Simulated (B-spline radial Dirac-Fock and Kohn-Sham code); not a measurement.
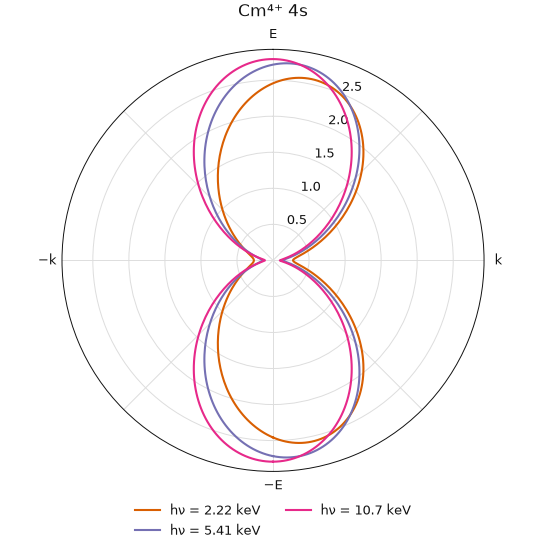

Angular distribution of photoelectrons from N1 (4s) in the plane of the polarisation E (up) and the photon direction k (right), relative to an isotropic one. It refers to Cm⁴⁺. Computed with a B-spline radial code: a Dirac–Hartree–Slater potential; 1 + βP₂(cos θ) + (δ + γ cos²θ) sin θ cos φ with E1 and E1–E2 terms. Open shells are averaged over j.

### Is the pattern at 10.7 keV symmetric between forward and backward?

Nearly; the non-dipole terms change it by under 5 % at 45° from E.
